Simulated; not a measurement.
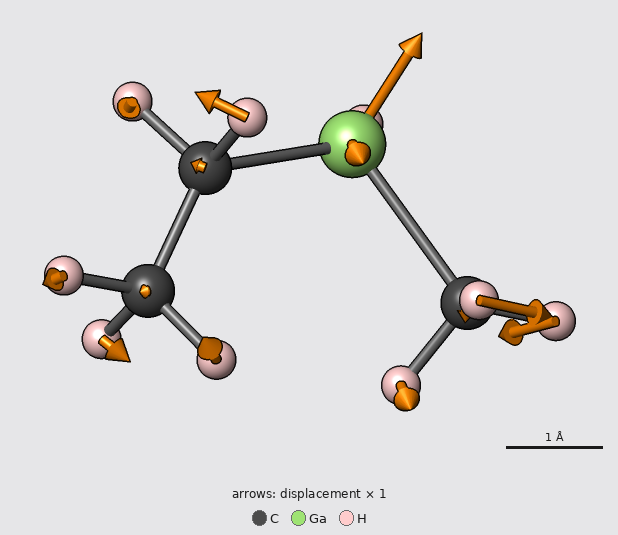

A relaxation of C3H9Ga (coarse preliminary run). The starting structure is drawn; orange arrows show the displacements, at their true length. The two geometries are superimposed by the best rigid fit.

Style: ball-and-stick. Shown at a tilt.

The start comes from a force field.

The calculation used an electronic-structure code, RKS PBE-D4/def2-SVP.

Input file:
```yaml
crystal:
  periodic: [false, false, false]
  atoms:
    - {symbol: C, position_ang: [-1.331400, 1.015100, 0.050000]}
    - {symbol: C, position_ang: [-0.303900, 0.643500, 1.020000]}
    - {symbol: Ga, position_ang: [1.492600, -0.203800, 0.575100]}
    - {symbol: C, position_ang: [1.110100, -1.426500, -1.039900]}
    - {symbol: H, position_ang: [-1.712000, 0.167700, -0.559700]}
    - {symbol: H, position_ang: [-2.245900, 1.504400, 0.584000]}
    - {symbol: H, position_ang: [-0.947000, 1.822100, -0.657400]}
    - {symbol: H, position_ang: [0.073100, 1.543000, 1.603500]}
    - {symbol: H, position_ang: [-0.686200, -0.116300, 1.750800]}
    - {symbol: H, position_ang: [1.965900, -0.135600, 0.605800]}
    - {symbol: H, position_ang: [0.672900, -0.733300, -1.797000]}
    - {symbol: H, position_ang: [0.195100, -2.013200, -0.632400]}
    - {symbol: H, position_ang: [1.737200, -2.101900, -1.488000]}
basis:
  gaussian: {orbitals: def2-SVP}
hamiltonian: {xc: pbe, dispersion: d4}
relax: {f_tol: 0.03, max_steps: 200}
```

Question: Which element moves most?

Answer: Hydrogen: up to 1.19 Å, against 0.50 Å for gallium.

Question: What happened in the run?

Answer: After 25 geometry steps the energy has fallen by 1935.1 kcal/mol. Largest force component: 470 eV/Å at the start, 0.029 eV/Å at the end. The forces were under the threshold at step 21 (counted from 0), but the run went on from there. The atom that moves furthest after the best rigid fit is H10 (1.19 Å). Largest moves by element: H 1.19 Å, Ga 0.50 Å, C 0.22 Å. Near-neighbour distances that change, for instance: Ga3–H10 0.479 → 1.593 Å, C4–H13 1.025 → 1.111 Å, Ga3–C4 2.061 → 1.984 Å, C1–C2 1.461 → 1.532 Å. Among the angles between lasting bonds that change: C2–Ga3–H10 143.0° → 119.1°, Ga3–C4–H13 128.3° → 110.6°, C2–Ga3–C4 104.7° → 121.9°. The run took roughly 100 core-seconds on a shared host.
